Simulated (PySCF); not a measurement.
Run report: CH7NSi, frequency calculation

CH7NSi, computed with RKS PBE0-D4/def2-TZVP, density fitting (PySCF 2.14.0).

The geometry comes from this level: PBE0-D4/def2-TZVP.

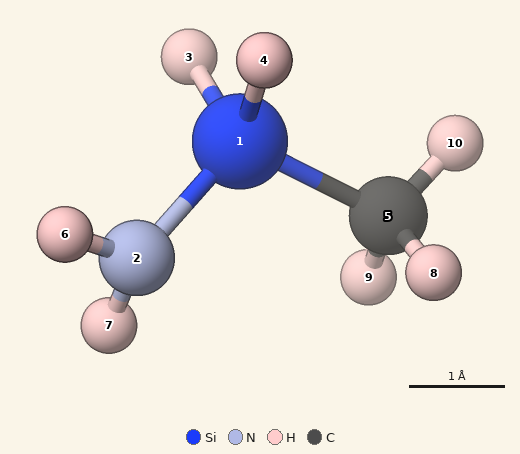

Fig. 1: The structure (ball-and-stick view, seen at a tilt; atoms are numbered from 1 in the order of the input).

## Input
```python
import json, numpy as np
from pyscf import gto, scf, dft, mp, cc
EV, BOHR = 27.211386245988, 0.529177210903
mol = gto.M(atom="""
Si -0.874842 -0.099763 -0.406974
N -0.072262 -1.352510 0.464567
H -1.570218 -0.552577 -1.652746
H -1.921726 0.434787 0.506246
C 0.358086 1.214086 -0.885899
H -0.620147 -1.985481 1.024782
H 0.698834 -1.841569 0.037655
H 0.838495 1.638955 -0.002216
H 1.137268 0.800478 -1.532057
H -0.133284 2.020086 -1.436701
""", basis="def2-tzvp", charge=0, spin=0, max_memory=8670, verbose=0)
def mean_field(mol, dm=None):
    mf = dft.RKS(mol, xc="pbe0").density_fit()
    mf.conv_tol = 1e-9; mf.grids.level = 4
    mf.kernel(dm0=dm)
    if not mf.converged: mf = mf.newton().run(mf.mo_coeff, mf.mo_occ)
    assert mf.converged
    return mf
def d4(mol):
    from pyscf.dispersion.dftd4 import DFTD4Dispersion
    real = gto.M(atom=[(mol.atom_pure_symbol(i), mol.atom_coord(i)) for i in range(10)], unit='B', charge=mol.charge, spin=None, basis='def2-svp', verbose=0)
    r = DFTD4Dispersion(real, xc="pbe0", atm=True).get_dispersion(grad=True); return r["energy"], r["gradient"]
def energy_and_gradient(mol, dm=None):
    mf = mean_field(mol, dm); e, g = d4(mol)
    return mf, (mf.e_tot + e) * EV, (mf.nuc_grad_method().kernel()[:10] + g) * EV / BOHR
out = {}
from pyscf.hessian import thermo
mf = mean_field(mol); n = mol.natm; h = mf.Hessian().kernel(); x0 = mol.atom_coords()
for i in range(n):
    for a in range(3):
        g = []
        for s in (1, -1):
            x = x0.copy(); x[i, a] += s * 0.005; g.append(d4(mol.set_geom_(x, unit='B', inplace=False))[1])
        h[i, :, a, :] += (g[0] - g[1]) / 0.01
for i in range(n): h[i, i] -= h[i].sum(0)  # translational sum rule: the analytic Hessian lacks the grid's response
w = thermo.harmonic_analysis(mol, h, imaginary_freq=False)['freq_wavenumber']; r = w[w > 0] * 1.239842e-4; T = [298.15, 498.15, 698.15, 898.15]
print("Vibrations: " + " ".join(f"{a:.2f}" for a in w) + f" cm⁻¹, zero-point energy {r.sum() / 2:.6f} eV")
A = [r.sum() / 2 + 8.617333e-5 * t * np.log(1 - np.exp(-r / 8.617333e-5 / t)).sum() for t in T]
out.update(energy=(mf.e_tot + d4(mol)[0]) * EV, converged=True, hessian=(h.transpose(0, 2, 1, 3).reshape(3 * n, -1) * EV / BOHR**2).round(5).tolist(), temperatures=T, free_energy=A)
out['s2'] = mf.spin_square()[0]; out['nelec'] = mol.nelec
print(f"Total energy {out['energy']:.6f} eV, <S^2> {out['s2']:.4f}")
json.dump(out, open("out.json", "w"), default=float)
```

Machine: 4 threads of Intel Xeon @ 2.50GHz, 180 GiB of memory available, shared host.

Launch command:
```bash
OMP_NUM_THREADS=4 python run.py
```

## What the program printed
```
Vibrations: 147.37 164.03 265.48 407.62 500.29 654.53 686.85 744.81 834.31 875.90 893.64 951.72 977.73 1275.61 1447.81 1450.38 1585.37 2156.66 2210.53 3048.86 3128.84 3142.27 3598.42 3689.82 cm⁻¹, zero-point energy 2.159735 eV
Total energy -10514.685737 eV, <S^2> 0.0000
```

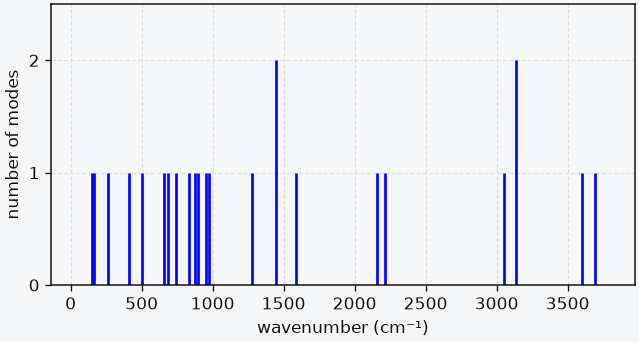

Fig. 2: Harmonic vibrational wavenumbers from the force constants; neighbouring modes closer than 16 cm⁻¹ are counted in one stick. 24 modes from 147 to 3690 cm⁻¹, none imaginary.

## Results in brief

| quantity | value |
| --- | --- |
| outcome | converged |
| total energy | −10514.6857 eV |
| wall time | 5.5 min (CPU time 17 min) |
| peak memory | 1.9 GiB |
